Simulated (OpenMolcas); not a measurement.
**A workflow on GaNH3 (SMILES [NH2][GaH])**

Wanted: the energy (ROHF/ANO-RCC-MB), then a single-point energy (CASSCF(3,3)/ANO-RCC-VDZP), then an energy scan (CASPT2(3,3)/ANO-RCC-VDZP), then the energy along one coordinate (SC-NEVPT2(3,3)/ANO-RCC-VDZP), then an energy scan (MC-PDFT[tPBE](3,3)/ANO-RCC-VDZP) of GaNH3. 

Program for the calculation: OpenMolcas 26.06.

## (1) The molecule

The species is GaNH3 (5 atoms), meant as a doublet with charge 0. SMILES: `[NH2][GaH]`. The coordinates come from a PBE0-D4/def2-TZVP relaxation. This is one conformer, not always the lowest.

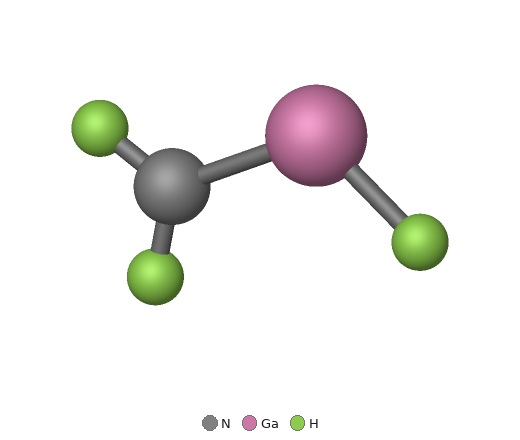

The structure, seen from a chosen angle (nitrogen grey, gallium pink, hydrogen green).

## (2) A single-point energy at ROHF/ANO-RCC-MB (DKH2) (run 1)

input.xyz reads:

```xyz
5

N     -0.211900    -0.684000     0.064700
Ga     0.815500     0.782900     0.417000
H     -0.946800    -0.701300    -0.625100
H     -0.115200    -1.569300     0.532000
H      0.508200     2.097900    -0.430100
```

step1.inp reads:

```
* GaH3N Hartree-Fock

&GATEWAY
 Coord=input.xyz
 Basis=ANO-RCC-MB
 Group=NoSym

&SEWARD

&SCF
 UHF
 Spin=2
 PrOrbitals=0

&RASSCF
 FileOrb=$Project.UnaOrb
 Spin=2
 Nactel=1 0 0
 Inactive=20
 Ras2=1
 OutOrbitals=Canonical
 OrbListing=Nothing
```

On the command line:

```sh
$ export MOLCAS_MEM=1860
$ pymolcas step1.inp > step1.log
```

Output (excerpt; [...] marks lines left out):

```text
--- Start Module: gateway ---
[...]
--- Stop Module: gateway /rc=_RC_ALL_IS_WELL_ ---
[...]
      Basis functions           26
[...]
--- Start Module: scf ---
[...]
       Convergence after  12 Iterations
[...]
::    Total SCF energy                              -1998.2571608463
[...]
      Total spin, S                                     0.5025787628
[...]
--- Stop Module: scf /rc=_RC_ALL_IS_WELL_ ---
[...]
--- Start Module: rasscf ---
[...]
      Number of active orbitals                  1
[...]
      Spin quantum number                      0.5
[...]
      Active orbitals                            1
[...]
      Number of CSFs                             1
[...]
      Number of root(s) required                 1
[...]
      Convergence after  9 iterations
[...]
      printout of CI-coefficients larger than  0.05 for root  1
      energy=   -1998.256452
      conf/sym  1     Coeff  Weight
             1  u   1.00000 1.00000
      Natural orbitals and occupation numbers for root  1
      sym 1:   1.000000
      ************************************************************************************************************************
      *                                                    Final results                                                     *
[...]
::    RASSCF root number  1 Total energy:  -1998.25645248
[...]
      Total electronic charge=   41.000000
      Total            charge=   -0.000000
[...]
      Dipole Moment (debye):
      Origin of the operator (angstrom)=    0.6129    0.5144    0.3388
                   X= -1.4577E-01               Y= -1.0897E+00               Z=  3.2230E-01           Total=  1.1457E+00
      Quadrupole Moment (debye*angstrom):
[...]
--- Stop Module: rasscf /rc=_RC_ALL_IS_WELL_ ---
[...]
```

Run time: 8.1 s. Hardware: 1 thread of AMD EPYC 7R43 (Zen 3), shared host; peak memory 0.41 GiB.

## (3) A single-point energy at CASSCF(3,3)/ANO-RCC-VDZP (DKH2) (run 2)

input.xyz is that of step 2.

step2.inp reads:

```
>>> EXPORT MOLCAS_PRINT=2
&GATEWAY
COORD
input.xyz
BASIS
ANO-RCC-MB
GROUP
NoSym
&SEWARD
&RASSCF
FILEORB
$CurrDir/step1.RasOrb
ALTER
2
1 19 20
1 22 24
SPIN
2
NACTEL
3 0 0
INACTIVE
19
RAS2
3
ORBLISTING
Nothing
>>> COPY $Project.RunFile RUNFIL1
>>> COPY $Project.RasOrb INPORB
&GATEWAY
COORD
input.xyz
BASIS
ANO-RCC-VDZP
GROUP
NoSym
&SEWARD
>>> COPY $Project.RunFile RUNFIL2
&EXPBAS
&RASSCF
FILEORB
$Project.ExpOrb
SPIN
2
NACTEL
3 0 0
INACTIVE
19
RAS2
3
ORBLISTING
Nothing
ORBAPPEAR
Compact
```

On the command line:

```sh
$ export MOLCAS_MEM=1860
$ pymolcas step2.inp > step2.log
```

Output (excerpt; [...] marks lines left out):

```text
--- Start Module: gateway ---
[...]
      Basis functions           26
[...]
      Number of active orbitals                  3
[...]
      Spin quantum number                      0.5
[...]
      Active orbitals                            3
[...]
      Number of CSFs                             8
[...]
      Number of root(s) required                 1
[...]
      Convergence after 12 iterations
[...]
      printout of CI-coefficients larger than  0.05 for root  1
      energy=   -1998.271469
      conf/sym  111     Coeff  Weight
             1  2u0   0.99229 0.98464
             5  02u  -0.05813 0.00338
             8  0u2   0.09419 0.00887
      Natural orbitals and occupation numbers for root  1
      sym 1:   1.972441   1.001516   0.026043
      ************************************************************************************************************************
      *                                                    Final results                                                     *
[...]
::    RASSCF root number  1 Total energy:  -1998.27146933
[...]
      Basis functions           56
[...]
--- Start Module: expbas ---
[...]
      Convergence after 13 iterations
[...]
::    RASSCF root number  1 Total energy:  -1998.38267896
[...]
```

Run time: 18 s. Hardware: 1 thread of AMD EPYC 7R43 (Zen 3), shared host; peak memory 0.41 GiB.

[end of part 1 of 4]
